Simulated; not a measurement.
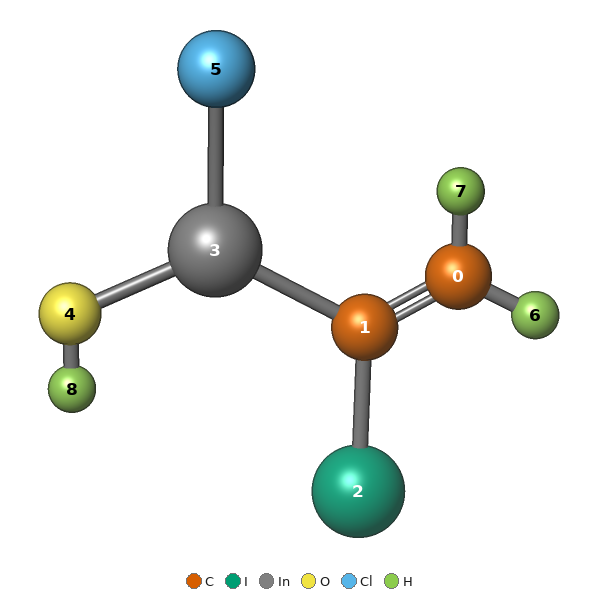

Starting geometry of the run. Atoms are numbered from 0, in the order of the input.

The calculation was set up as follows.

```yaml
crystal:
  periodic: [false, false, false]
  atoms:
    - {symbol: C, position_ang: [0.763547, -1.573369, -0.758965]}
    - {symbol: C, position_ang: [0.602668, -0.615446, 0.143804]}
    - {symbol: I, position_ang: [1.774019, -0.579097, 1.886285]}
    - {symbol: In, position_ang: [-0.823331, 0.941370, -0.077913]}
    - {symbol: O, position_ang: [-1.186103, 2.426801, 1.158990]}
    - {symbol: Cl, position_ang: [-2.150333, 0.961105, -1.979492]}
    - {symbol: H, position_ang: [1.491094, -2.373214, -0.652624]}
    - {symbol: H, position_ang: [0.151081, -1.581846, -1.657413]}
    - {symbol: H, position_ang: [-0.622642, 2.393685, 1.937336]}
basis:
  gaussian: {orbitals: def2-SVP}
hamiltonian: {xc: {name: PBE}}
correlation: {method: rpa}
md: {timestep: 1 fs, n_steps: 20, ensemble: nve, temperature: 300, initial_velocities: maxwell_boltzmann, seed: 275}
```

Command:

```sh
dft run in.yaml --threads 2 --pin off --events-out ev --progress --plain --max-ram 31744MiB --backend cpu
```

Output:

```
Error: forces are implemented only for Hartree–Fock and Kohn–Sham states of molecules, for MP2, coupled cluster and FCI on these and for active spaces without a correction or with SC-NEVPT2: ask for no forces
```

The input was rejected before any iteration.

Run time: the calculation behind this (9 atoms in its input) lasted 0.05 s of wall time on 2 threads of AMD EPYC 7R13. The host was shared, and the program was a development build.
